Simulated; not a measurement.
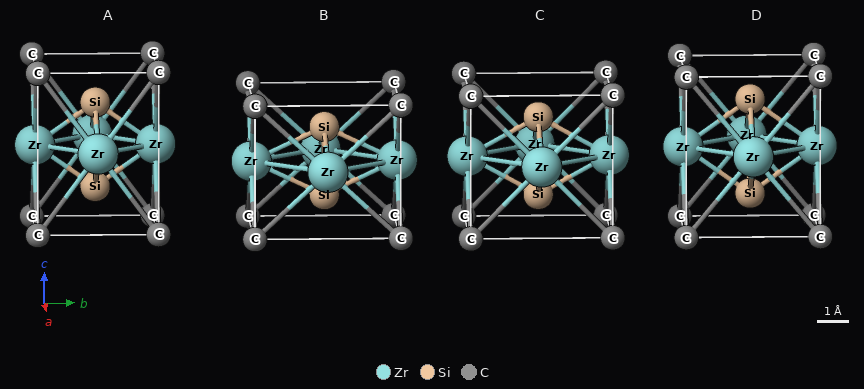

4 geometries from one relaxation of a crystal of Zr2Si2C (a generated structure, set up in P4/mmm) (coarse preliminary run), in shuffled order. Style: ball-and-stick. Shown: the cell of the calculation, from a free direction.

Method: DFT PBE, scalar-relativistic, plane waves, PAW. Set-up: plane-wave cutoff 420 eV; k-point mesh 4 × 4 × 4; occupations gaussian; smearing width 0.1 eV; no spin polarisation; cell and atoms relaxed; force threshold 0.04 eV/Å; at most 70 steps.

Put them in the order of the run, from the start to the converged end.

Answer. A, D, C, B. They are steps 0, 4, 7, 14, at +739 meV per atom, +111 meV per atom, +59.2 meV per atom relative to the last. The largest moves relative to the cell, 0.021 Å, are those of Si atoms. C and Zr stay in place. Cell: a = b 3.963 → 4.784 Å (+20.7 %), c 5.375 → 4.418 Å (−17.8 %). Volume +19.8 %. Among the contacts that change: Zr–Zr 2.802 → 3.382 Å, Si–Si 2.795 → 2.256 Å, Si–Si 2.580 → 2.163 Å, Si–Zr 2.425 → 2.644 Å. Bond angles that change, for instance: Zr–Si–Zr 109.6° → 129.5°, Zr–Si–Zr 70.6° → 79.5°. The space group stays P4/mmm (No. 123). The energy falls by 739 meV per atom in 12 accepted moves (14 points after the start). The largest force component goes from 6.7 to 0.025 eV/Å. The pressure goes from 30.75 to −0.08 GPa. At 2 points the geometry stayed and the basis and grid were re-selected for the new cell (energy shift of 18.2 meV per atom at most each time).

Limits of the set-up: the k-point mesh may be coarse for a cell with partly filled bands.

Timing: the PBE cell relaxation behind this (5 atoms in its input) took 18 s of wall time on one thread of AMD EPYC 9R45 (Zen 5), with a peak memory of 0.43 GiB. The command was `dft run input.yaml --threads 1 --pin off --max-ram 2560MiB --backend cpu --events-out ev --progress --plain --runs-dir out`. The host was shared with other jobs. The program was a development build.
